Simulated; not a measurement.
# Layer-resolved density of states of S/Fe(110)

The density of states of S/Fe(110), projected onto the atoms of each layer (RPBE, 7 × 7 k-points in the plane). Symbols along the top name the layers, the dashed line is the Fermi level. The brightest or darkest 1 % of values share one colour.

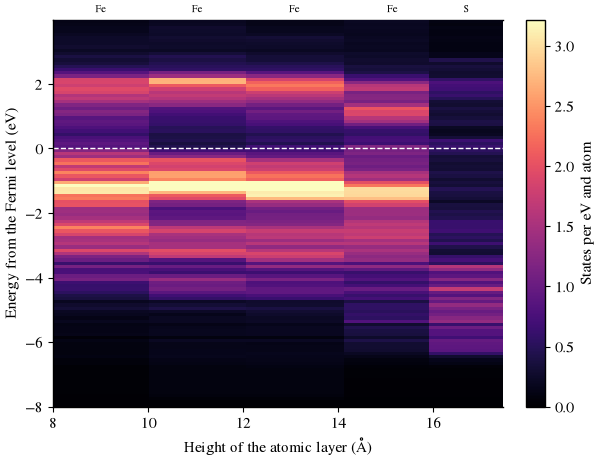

Within 1 eV of the Fermi level the Fe layer at 9.0 Å has the most states, 1.33 per eV and atom, and the S layer at 16.7 Å the fewest, 0.38. There is one S atom to 11.6 Å² of surface. S sits on the upper face alone. The lower face is bare.

Values given without a source come from calculations.

Cost of the run (relaxation of atoms and DOS, RPBE, spin-polarised, Fe8S, 18 atoms, k-mesh 7×7×1, cutoff 420 eV): 19 min of wall time on 4 threads of Arm Neoverse V1, shared host.
